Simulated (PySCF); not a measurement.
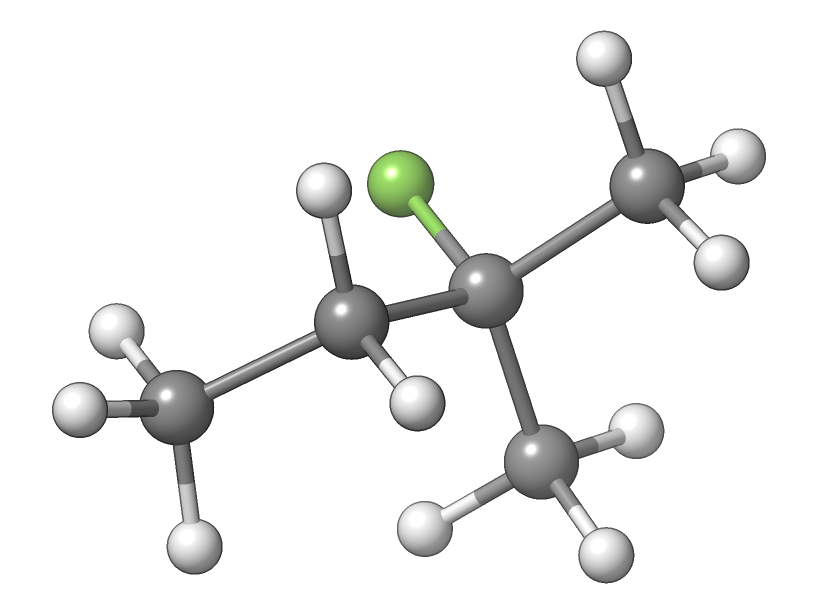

Every bond is drawn as one stick, whatever its order. Colours: carbon grey, fluorine green, hydrogen white.

Computed geometry: PBE0-D3(BJ)/def2-SVP optimisation. No frequency run is at hand to confirm it as a minimum.

Which formula does it have?

C5H11F, 17 atoms: 5 carbon, 11 hydrogen and 1 fluorine.

Which point group does it belong to?

C1.

Name functional groups in it.

Among them: C–F bond.

How many bonds of each kind are drawn?

11 C–H, 4 C–C, 1 C–F.

What is its SMILES?

CCC(C)(C)F

Time and hardware: the PBE0-D3(BJ)/def2-SVP geometry optimisation behind this took 46 s of wall time on one thread of Intel Xeon 6975P-C. Shared host.
